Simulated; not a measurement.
# The 1T-CdCl2 monolayer between two gates

Aim: charge, voltage and capacitance of the 1T-CdCl2 monolayer in a field-effect set-up.

Method: plane-wave DFT, LDA, built-in PAW, in the first sound run; inputs show where later runs differ.

## (1) Set-up

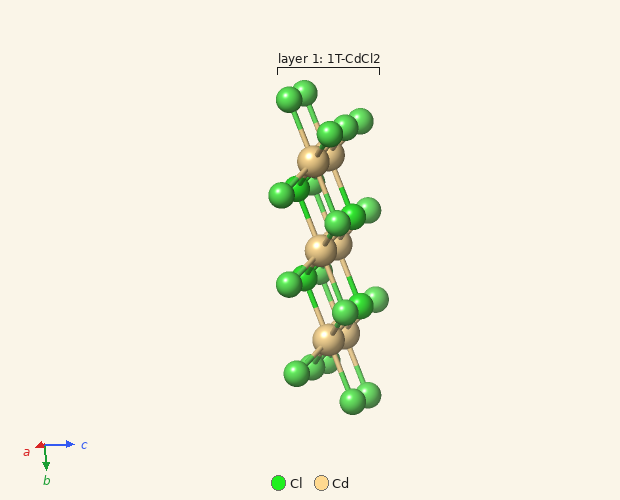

The starting structure, seen from the side, with the c axis across the page (chlorine green, cadmium orange). 1×2×1 cells are drawn. Some periodic images of atoms are drawn too.

The cell holds 3 atoms: 2 Cl and 1 Cd. Its edges and angles: a = 3.910 Å, b = 3.910 Å, c = 34.589 Å, α = 90.0°, β = 90.0°, γ = 120.0°. Vacuum lies along c.

## (2) Relaxation

The starting cell is a guess, so the in-plane lattice and the atoms are relaxed first, with the slab cut off from its images along the normal.

Input file input.yaml:

```yaml
crystal:
  lattice:
    - [3.91, 0.0, 0.0]
    - [-1.955, 3.3861593288, 0.0]
    - [0.0, 0.0, 34.5888543835]
  atoms:
    - { symbol: Cl, position: [0.6666666667, 0.3333333333, 0.4741411733] }
    - { symbol: Cd, position: [0.0, 0.0, 0.5] }
    - { symbol: Cl, position: [0.3333333333, 0.6666666667, 0.5258588267] }
  periodic: [true, true, false]
kpoints:
  mp_grid: { grid: [12, 12, 1] }
hamiltonian:
  xc: lda
scf:
  occupations: { method: fermi_dirac, width: 0.05 }
  convergence: { dr2_threshold: 1.0e-09 }
relax:
  f_tol: 0.004
  max_steps: 90
  cell: {}
output:
  write_potential: true
  write_density: true
  volumetric_format: npy
```

Command:

```
dft run input.yaml --threads 4 --pin off --max-ram 6144MiB --backend cpu --events-out ev --progress --plain --runs-dir out
```

Numbers of over 12 decimals in the logs are rounded to 6 here.

Log:

```text
Warning: relax.cell: scf.convergence.dr2_threshold = 1e-9 eV is looser than the 2.15862920333e-10 eV advised for a relaxation that steers and ends on the stress (1e-10 eV for each atom of the cell: 3, times the square of relax.cell.stress_2d_tol = 0.05 N/m over 11.8 Å (the atoms' height at the walk's start and 5 Å past either face), 4.241e-2 GPa, over a crystal's default 0.05). What an SCF threshold leaves in a stress goes as its square root, and in the free energy as the threshold itself, and one threshold admits the most on a small cell: [figures from the program's tests cut] Set scf.convergence.dr2_threshold to 2.15862920333e-10 eV or tighter. [rest of the remark cut]
Engine: dft, aarch64-unknown-linux-gnu
Pseudopotentials: kind: paw
Pseudopotential: Cl, paw, valence charge 7, recommended cutoff 420 eV (normal), Cl.paw
Pseudopotential: Cd, paw, valence charge 20, recommended cutoff 420 eV (normal), Cd.paw
Functional definition: SPW92
  exchange = slater_x
  correlation = pw_c
Crystal: 3 atoms, lattice volume = 457.952 Å³
Basis set: ecut = 420 eV, 9067 PW (Γ)
Bands: 21, of which v1, the nominal top of the filled ones, is band 17 counted from 1 (16 counted from 0)
Symmetry: 12 space group operations
Space group: P-3m1 (ITA 164), of the structure as read, at distance tolerance 7.7e-5 Å
k-points: 19 of 144
Non-local potential: Cl, projectors of the file, l = 0: 2, l = 1: 2, l = 2: 2
Non-local potential: Cd, projectors of the file, l = 0: 3, l = 1: 2, l = 2: 2, l = 3: 1
PAW form: soft (Blöchl's): semilocal exchange-correlation on the pseudo side does not see the compensation charge
PAW frozen core: Cl, regenerated for the run's functional, and the local potential with it (the file was generated under x = pbe(κ = 0.804, μ = 0.219515), c = pbe(β = 0.066725))
PAW frozen core: Cd, regenerated for the run's functional, and the local potential with it (the file was generated under x = pbe(κ = 0.804, μ = 0.219515), c = pbe(β = 0.066725))
PAW one-centre angular grid: Cl, 110 points (default); XC on 64 Gauss nodes
PAW one-centre angular grid: Cd, 590 points (default); XC on 64 Gauss nodes
Initial density: superposition of atomic densities (neutral atoms: chi_scale 0, normalization atom), corrected by the library's trained network
Initial wavefunctions: pseudopotential atomic-orbital guess
Functional: x = slater, c = lda
SCF iter   1: F=—  HF=-10207.711332 eV  |F-HF|=—  |Δ(HF+E_count)|=         —  Δρ=3.36e-3  dr2=3.67e-2  ethr=1.77e-3  ⟨swp⟩=14.5  Hψ=3368  notcnv=0
preconditioner: auto → Resta (q_TF=auto, 1.769 Å⁻¹)  ε∞=1.5  [insulator: Δε(μ)=3.544 eV  Ē_g=12.763 eV  σ=0.050 eV  W_gap=1.00  n_scr=18 (ndim 8)  ℏωp=8.8 eV  f_vac=0.842  D(μ)=0.00/eV (n_scr^D=0)  ε∞_Penn≈1.5  vacuum switching on, ρ_ref=1.2e-2 e/Å³]
SCF iter   2: F=—  HF=-10207.700681 eV  |F-HF|=—  |Δ(HF+E_count)|=   1.07e-2  Δρ=1.21e-3  dr2=3.70e-3  ethr=1.08e-4  ⟨swp⟩=3.9  Hψ=1207  notcnv=0
SCF iter   3: F=—  HF=-10207.700199 eV  |F-HF|=—  |Δ(HF+E_count)|=   4.82e-4  Δρ=4.08e-4  dr2=3.96e-4  ethr=1.09e-5  ⟨swp⟩=2.5  Hψ=712  notcnv=0
SCF iter   4: F=—  HF=-10207.700188 eV  |F-HF|=—  |Δ(HF+E_count)|=   1.11e-5  Δρ=9.07e-5  dr2=3.61e-5  ethr=1.16e-6  ⟨swp⟩=3.4  Hψ=1002  notcnv=0
SCF iter   5: F=—  HF=-10207.700183 eV  |F-HF|=—  |Δ(HF+E_count)|=   4.94e-6  Δρ=1.12e-5  dr2=4.14e-7  ethr=1.06e-7  ⟨swp⟩=2.7  Hψ=770  notcnv=0
SCF iter   6: F=—  HF=-10207.700229 eV  |F-HF|=—  |Δ(HF+E_count)|=   4.65e-5  Δρ=3.04e-6  dr2=2.89e-8  ethr=1.22e-9  ⟨swp⟩=3.7  Hψ=943  notcnv=0
SCF iter   7: F=—  HF=-10207.700229 eV  |F-HF|=—  |Δ(HF+E_count)|=  9.15e-10  Δρ=4.46e-7  dr2=1.20e-9  ethr=8.51e-11  ⟨swp⟩=3.5  Hψ=883  notcnv=0
SCF iter   8: F=-10207.700229 eV  HF=-10207.700229 eV  |F-HF|=9.28e-11  |Δ(HF+E_count)|=  5.64e-11  Δρ=1.52e-7  dr2=4.98e-11  ethr=2.94e-12  ⟨swp⟩=11.4  Hψ=3113  notcnv=0
SCF 1 converged in 8 iterations: F = -10207.700229 eV  dr2 = 4.98e-11
  greatest PAW one-centre occupation: 1.000 electrons in one spin orbital (limit 2), on the Cd atom at site 1 (counted from 0), in its partial waves of l = 0
relax step   1: F+E_penalty+E_count = -10207.70022933 eV  Δ(F+E_penalty+E_count) = +0.000e0 eV  max|allowed force component| = 3.301e0 eV/Å  Δτ_max = 0.0000 Å  P = +10.332 N/m  Ω = 457.952 Å³  fix = [c, alpha, beta]  reactions: c +0.000 N/m  (8 SCF iters, accepted)
Crystal: 3 atoms, lattice volume = 464.377 Å³
Basis set: ecut = 420 eV, 9211 PW (Γ)
Initial density: handed on by an earlier stage of this run
Initial wavefunctions: those handed on with the density
iter 1 solved again at ethr=1.19e-4 eV; its pass at ethr=3.10e-3 eV (dr2=4.04e-2 eV) is discarded
SCF iter   1: F=—  HF=-10208.733316 eV  |F-HF|=—  |Δ(HF+E_count)|=         —  Δρ=3.08e-3  dr2=4.10e-2  ethr=1.19e-4  ⟨swp⟩=2.6  Hψ=3181  notcnv=0
preconditioner: auto → Resta (q_TF=auto, 1.765 Å⁻¹)  ε∞=1.5  [insulator: Δε(μ)=3.790 eV  Ē_g=12.561 eV  σ=0.050 eV  W_gap=1.00  n_scr=18 (ndim 8)  ℏωp=8.8 eV  f_vac=0.834  D(μ)=0.00/eV (n_scr^D=0)  ε∞_Penn≈1.5  vacuum switching on, ρ_ref=1.1e-2 e/Å³]
SCF iter   2: F=—  HF=-10208.720521 eV  |F-HF|=—  |Δ(HF+E_count)|=   1.28e-2  Δρ=1.40e-3  dr2=3.31e-3  ethr=1.19e-4  ⟨swp⟩=2.7  Hψ=622  notcnv=0
SCF iter   3: F=—  HF=-10208.720065 eV  |F-HF|=—  |Δ(HF+E_count)|=   4.56e-4  Δρ=4.83e-4  dr2=4.03e-4  ethr=9.73e-6  ⟨swp⟩=2.4  Hψ=600  notcnv=0
SCF iter   4: F=—  HF=-10208.720035 eV  |F-HF|=—  |Δ(HF+E_count)|=   3.02e-5  Δρ=1.75e-4  dr2=1.10e-4  ethr=1.19e-6  ⟨swp⟩=2.7  Hψ=828  notcnv=0
SCF iter   5: F=—  HF=-10208.719994 eV  |F-HF|=—  |Δ(HF+E_count)|=   4.09e-5  Δρ=3.31e-5  dr2=2.46e-6  ethr=3.24e-7  ⟨swp⟩=2.7  Hψ=770  notcnv=0
SCF iter   6: F=—  HF=-10208.720057 eV  |F-HF|=—  |Δ(HF+E_count)|=   6.30e-5  Δρ=1.03e-5  dr2=5.83e-7  ethr=7.24e-9  ⟨swp⟩=3.5  Hψ=943  notcnv=0
SCF iter   7: F=—  HF=-10208.720057 eV  |F-HF|=—  |Δ(HF+E_count)|=   1.86e-7  Δρ=3.16e-6  dr2=4.84e-8  ethr=1.71e-9  ⟨swp⟩=3.0  Hψ=740  notcnv=0
SCF iter   8: F=—  HF=-10208.720057 eV  |F-HF|=—  |Δ(HF+E_count)|=   1.48e-8  Δρ=5.42e-7  dr2=1.12e-9  ethr=1.42e-10  ⟨swp⟩=3.3  Hψ=874  notcnv=0
SCF iter   9: F=-10208.720057 eV  HF=-10208.720057 eV  |F-HF|=8.00e-11  |Δ(HF+E_count)|=  3.11e-10  Δρ=3.51e-8  dr2=3.06e-12  ethr=2.94e-12  ⟨swp⟩=10.8  Hψ=2996  notcnv=0
SCF 2 converged in 9 iterations: F = -10208.720057 eV  dr2 = 3.06e-12
relax step   2: F+E_penalty+E_count = -10208.72005706 eV  Δ(F+E_penalty+E_count) = -1.020e0 eV  max|allowed force component| = 1.506e0 eV/Å  Δτ_max = 0.1993 Å  P = +2.765 N/m  Ω = 464.377 Å³  energy of the carried Pulay correction = -8.813e-5 eV  fix = [c, alpha, beta]  reactions: c +0.000 N/m  (9 SCF iters, accepted)
[...]
SCF iter   2: F=—  HF=-10209.061837 eV  |F-HF|=—  |Δ(HF+E_count)|=   1.09e-2  Δρ=1.32e-3  dr2=3.79e-3  ethr=1.04e-4  ⟨swp⟩=2.4  Hψ=609  notcnv=0
SCF iter   3: F=—  HF=-10209.061022 eV  |F-HF|=—  |Δ(HF+E_count)|=   8.15e-4  Δρ=4.24e-4  dr2=3.93e-4  ethr=1.11e-5  ⟨swp⟩=2.1  Hψ=667  notcnv=0
SCF iter   4: F=—  HF=-10209.060940 eV  |F-HF|=—  |Δ(HF+E_count)|=   8.24e-5  Δρ=1.04e-4  dr2=3.13e-5  ethr=1.16e-6  ⟨swp⟩=3.3  Hψ=903  notcnv=0
SCF iter   5: F=—  HF=-10209.060939 eV  |F-HF|=—  |Δ(HF+E_count)|=   7.89e-7  Δρ=2.92e-5  dr2=1.84e-6  ethr=9.20e-8  ⟨swp⟩=2.8  Hψ=787  notcnv=0
SCF iter   6: F=—  HF=-10209.060989 eV  |F-HF|=—  |Δ(HF+E_count)|=   4.98e-5  Δρ=5.07e-6  dr2=5.10e-8  ethr=5.40e-9  ⟨swp⟩=2.9  Hψ=754  notcnv=0
SCF iter   7: F=—  HF=-10209.060989 eV  |F-HF|=—  |Δ(HF+E_count)|=   4.20e-9  Δρ=4.90e-7  dr2=1.05e-9  ethr=1.50e-10  ⟨swp⟩=2.7  Hψ=780  notcnv=0
SCF iter   8: F=-10209.060989 eV  HF=-10209.060989 eV  |F-HF|=2.18e-11  |Δ(HF+E_count)|=  1.86e-10  Δρ=1.02e-7  dr2=4.26e-11  ethr=2.94e-12  ⟨swp⟩=10.3  Hψ=2858  notcnv=0
SCF 3 converged in 8 iterations: F = -10209.060989 eV  dr2 = 4.26e-11
relax step   3: F+E_penalty+E_count = -10209.06098881 eV  Δ(F+E_penalty+E_count) = -3.409e-1 eV  max|allowed force component| = 3.352e-1 eV/Å  Δτ_max = 0.1971 Å  P = -0.549 N/m  Ω = 454.405 Å³  energy of the carried Pulay correction = +4.919e-5 eV  fix = [c, alpha, beta]  reactions: c -0.000 N/m  (8 SCF iters, accepted)
[...]
relax step   4: F+E_penalty+E_count = -10209.11119145 eV  Δ(F+E_penalty+E_count) = -5.020e-2 eV  max|allowed force component| = 6.121e-2 eV/Å  Δτ_max = 0.1019 Å  P = -0.962 N/m  Ω = 438.564 Å³  energy of the carried Pulay correction = +2.736e-4 eV  fix = [c, alpha, beta]  reactions: c -0.000 N/m  (8 SCF iters, accepted)
[...]
relax step   5: F+E_penalty+E_count = -10209.12076840 eV  Δ(F+E_penalty+E_count) = -9.577e-3 eV  max|allowed force component| = 8.858e-2 eV/Å  Δτ_max = 0.0276 Å  P = -0.583 N/m  Ω = 428.870 Å³  energy of the carried Pulay correction = +4.150e-4 eV  fix = [c, alpha, beta]  reactions: c -0.000 N/m  (7 SCF iters, accepted)
[...]
relax step   6: F+E_penalty+E_count = -10209.12384420 eV  Δ(F+E_penalty+E_count) = -3.076e-3 eV  max|allowed force component| = 4.767e-2 eV/Å  Δτ_max = 0.0066 Å  P = +0.080 N/m  Ω = 423.025 Å³  energy of the carried Pulay correction = +5.017e-4 eV  fix = [c, alpha, beta]  reactions: c +0.000 N/m  (7 SCF iters, accepted)
[...]
relax step   7: F+E_penalty+E_count = -10209.12424361 eV  Δ(F+E_penalty+E_count) = -3.994e-4 eV  max|allowed force component| = 9.629e-4 eV/Å  Δτ_max = 0.0091 Å  P = -0.005 N/m  Ω = 422.178 Å³  energy of the carried Pulay correction = +5.143e-4 eV  fix = [c, alpha, beta]  reactions: c -0.000 N/m  (6 SCF iters, accepted)
Initial wavefunctions: pseudopotential atomic-orbital guess (no wavefunctions were taken with the density)
iter 1 solved again at ethr=2.37e-6 eV; its pass at ethr=3.10e-3 eV (dr2=8.06e-4 eV) is discarded
SCF iter   1: F=—  HF=-10209.123707 eV  |F-HF|=—  |Δ(HF+E_count)|=         —  Δρ=4.15e-5  dr2=1.08e-6  ethr=2.37e-6  ⟨swp⟩=4.2  Hψ=5008  notcnv=0
eigensolver tolerance schedule: the retry pair's looser diagonalisation over-reported the residual by 745.59 of it (diagonalisation noise at 1.33 of the residual, at the tolerance the schedule requests for it); recorded, not acted on — ethr = c·dr2/N_el stays at c = 1.0e-1
preconditioner: auto → Resta (q_TF=auto, 1.793 Å⁻¹)  ε∞=1.5  [insulator: Δε(μ)=3.960 eV  Ē_g=12.552 eV  σ=0.050 eV  W_gap=1.00  n_scr=18 (ndim 8)  ℏωp=9.2 eV  f_vac=0.816  D(μ)=0.00/eV (n_scr^D=0)  ε∞_Penn≈1.5  vacuum switching on, ρ_ref=1.1e-2 e/Å³]
SCF iter   2: F=—  HF=-10209.123751 eV  |F-HF|=—  |Δ(HF+E_count)|=   4.45e-5  Δρ=1.91e-5  dr2=2.74e-7  ethr=3.18e-9  ⟨swp⟩=4.4  Hψ=1265  notcnv=0
SCF iter   3: F=—  HF=-10209.123751 eV  |F-HF|=—  |Δ(HF+E_count)|=   5.45e-9  Δρ=5.01e-6  dr2=2.82e-8  ethr=8.07e-10  ⟨swp⟩=2.2  Hψ=538  notcnv=0
SCF iter   4: F=-10209.123751 eV  HF=-10209.123751 eV  |F-HF|=2.26e-10  |Δ(HF+E_count)|=   7.37e-9  Δρ=5.49e-7  dr2=5.98e-10  ethr=2.94e-12  ⟨swp⟩=16.6  Hψ=4125  notcnv=0
SCF 8 converged in 4 iterations: F = -10209.123751 eV  dr2 = 5.98e-10
relax step   8: F+E_penalty+E_count = -10209.12375135 eV  Δ(F+E_penalty+E_count) = +4.923e-4 eV  max|allowed force component| = 1.053e-3 eV/Å  Δτ_max = 0.0000 Å  P = -0.005 N/m  Ω = 422.178 Å³  fix = [c, alpha, beta]  reactions: c -0.000 N/m  stress off target by 5.36e-3 N/m on what of the cell is left free  SCF on the basis re-selected at this cell (its energy is not comparable with the rows above)  (4 SCF iters)
basis re-selected at this cell: Δ(F+E_penalty+E_count) = +4.923e-4 eV, ΔP = -0.000 N/m vs the last step (what re-selecting the basis moved, of the pressure what is left beyond the Pulay correction that the steps carried, after the strain that the cell walked since its last selection, with what the two solves' SCF thresholds leave and, on support functions, any second-order correction that the steps lacked; it is no m [...]
WARN: The output density's exchange-correlation potential varies sharply where the density is thin. Do not read a vacuum level from v_tot or v_xc, or from such a field of the output density. On a cell that repeats whose density bears no net charge and no dipole along the vacuum's axis use v_es (v_loc + v_h of the components); under efield.dipole_correction with no amplitude use v_es + v_field, which holds any externa [...]
SCF converged after 4 iterations
Free energy (F): -10209.123751 eV
Harris-Foulkes:  -10209.123751 eV  (|F-HF|=2.26e-10)
Internal energy: -10209.123751 eV  (E = F + TS)
E sigma→0 (E₀):  -10209.123751 eV
Fermi energy:    -5.960642 eV
--- Per-component energies (eV) ---
  E_band       = -971.941851
  E_kinetic    = 827.325710
  E_local      = -67918.744620  (includes V_loc(G=0)·N_el)
  E_nonlocal   = 103.322248
  E_hartree    = 33509.655401
  E_xc         = -386.320317
  E_vxc        = -462.945906  (∫ρ·V_xc dr)
  E_paw        = -5199.410531  (= ΣΔE_a)
  E_vpaw       = -540.210700  (= ΣTr[D̂ρ^β])
  E_aug_tail   = 0.000211  (compensation charges beyond the density's cutoff)
  E_ewald      = 28853.900593
  E_core_change = 1.147552  (= ΣΔE_core)
  E_smearing   = -0.000000  (= −TS)
  E_closure    = -0.000000  (closes the sum)
  Σ components = -10209.123751   (vs F -10209.123751, Δ=0.00e0)
--- Forces (eV/Å), atoms counted from 1 ---
  atom   1  Cl     0.00000000    -0.00000000    -0.00105291
  atom   2  Cd     0.00000000    -0.00000000     0.00000000
  atom   3  Cl     0.00000000     0.00000000     0.00105291
  max |Σ_I F_I| component: 3.70e-17 eV/Å
--- 2D stress c σ (N/m, compression-positive) ---
       -0.005358      -0.000000      -0.000000
       -0.000000      -0.005358       0.000000
       -0.000000       0.000000      -0.000000
  P = ½ c Tr σ = -0.0054 N/m
--- Band table (eV; the first three rows and the last of 19) ---
  k-point 0: bands = [... 13 lower, -8.6954, -8.6954, -8.0071, -8.0071, -4.0468, -2.0558, -0.3213, -0.2053]
  k-point 1: bands = [... 13 lower, -8.8255, -8.7516, -8.1933, -8.0235, -3.8275, -1.7855 (-1.7855°), -0.2378, -0.1755]
  k-point 2: bands = [... 13 lower, -8.9144, -8.7723, -8.5829, -8.0555, -3.3430, -1.2133 (-1.2133°), -0.2079, 0.0125]
  k-point 18: bands = [... 13 lower, -10.3087, -10.0347, -8.3949, -8.3949, -2.5674, 0.4084, 0.4084, 1.6876]
  ° read free of the cell's end (the report's vacuum.weakly_bound_levels)
--- Relaxed structure (7 steps of the walk, 7 accepted, 1 SCFs on fresh bases) ---
  F+E_penalty+E_count = -10209.12375135 eV   max|allowed force component| = 1.053e-3 eV/Å   (the final SCF, on the basis selected at the relaxed cell)
  cell:  # Å, volume = 422.1785 Å³
    - [3.754176, 0, 0]
    - [-1.877088, 3.251212, 0]
    - [0, 0, 34.5888543835]
  atoms:
    - { symbol: Cl, position: [0.666667, 0.333333, 0.458865] }
    - { symbol: Cd, position: [0, 0, 0.500000] }
    - { symbol: Cl, position: [0.333333, 0.666667, 0.541135] }
```

Elapsed: 16 s, on 4 threads of Arm Neoverse V2, shared host; peak memory 0.81 GiB; 60 s of CPU time.

Relaxation path:

```csv
step,energy less that of the first step (eV),largest force component (eV/Å),volume (Å³)
1,0.0000,3.3010,457.95
2,-1.0198,1.5055,464.38
3,-1.3608,0.3352,454.41
4,-1.4110,0.0612,438.56
5,-1.4205,0.0886,428.87
6,-1.4236,0.0477,423.02
7,-1.4240,0.0010,422.18
8*,-1.4235,0.0011,422.18
```

Relaxation steps marked * repeat the geometry before them on a plane-wave basis chosen anew for their cell, so energy and pressure can jump there.

The run keeps the 12 symmetry operations that it works with, so distortions that break them were not tested.

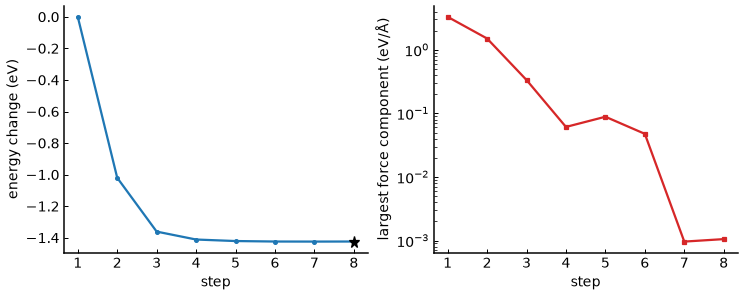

Energy and largest force along the relaxation. Stars mark steps on a basis chosen anew.

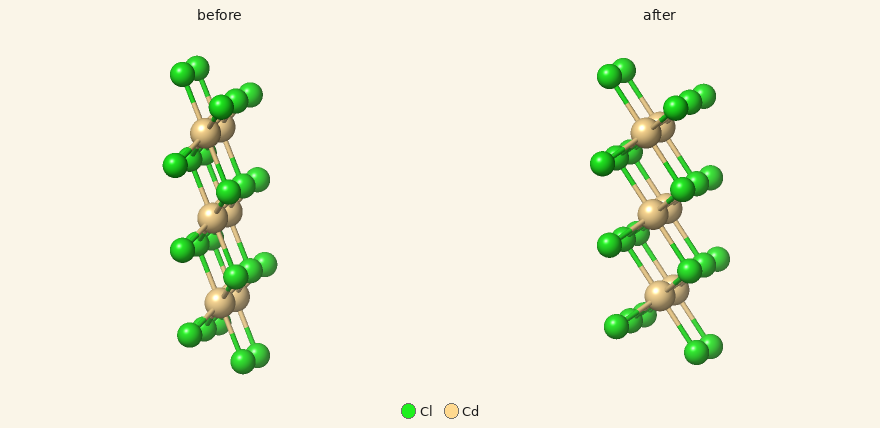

Before and after, at one scale.

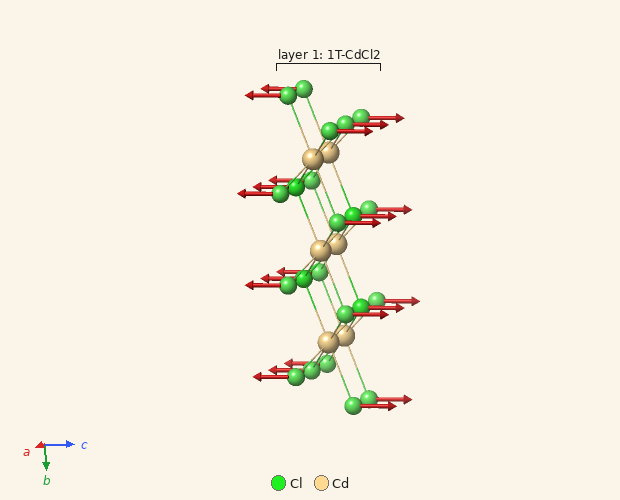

Displacements in the relaxation, exaggerated, measured against the changing cell; the longest in the cell stands for 0.53 Å. 1×2×1 cells are drawn. Some periodic images of atoms are drawn too.

```csv
cell as run,before,after,change
a (Å),3.910,3.754,-4.0 %
b (Å),3.910,3.754,-4.0 %
```

The atoms that moved most (Å, along periodic axes as changes of fractional coordinates times the final cell, across vacuum about the mean position):

```csv
atom,dx,dy,dz,length
Cl1,0.000,0.000,-0.528,0.528
Cl3,0.000,0.000,0.528,0.528
```

Final coordinates:

```xyz
3
Lattice="3.7542 0.0000 0.0000 -1.8771 3.2512 0.0000 0.0000 0.0000 34.5889" Properties=species:S:1:pos:R:3
Cl    1.8771    1.0837   15.8716
Cd    0.0000    0.0000   17.2944
Cl    0.0000    2.1675   18.7173
```

Numbers from this step:

```yaml
gap_on_the_k_mesh: 3.960 eV
```

The lattice constant a goes from 3.910 to 3.754 Å.

(Part 1 of 3 ends here.)

[Logs are printed without paths, hosts, clocks, repeated set-up lines and the standing remarks that a program may print on its own settings, such as how far it seeks lower states.]

[Hosts, paths, dates, database ids (printed as entryN), source tags and the programs' standing remarks are cut or masked in the printed files.]

[Maps of the electrostatic potential energy from the program leave out the sawtooth potential of an applied field or a dipole correction, so their vacuum need not be flat; planar profiles and work functions include it.]
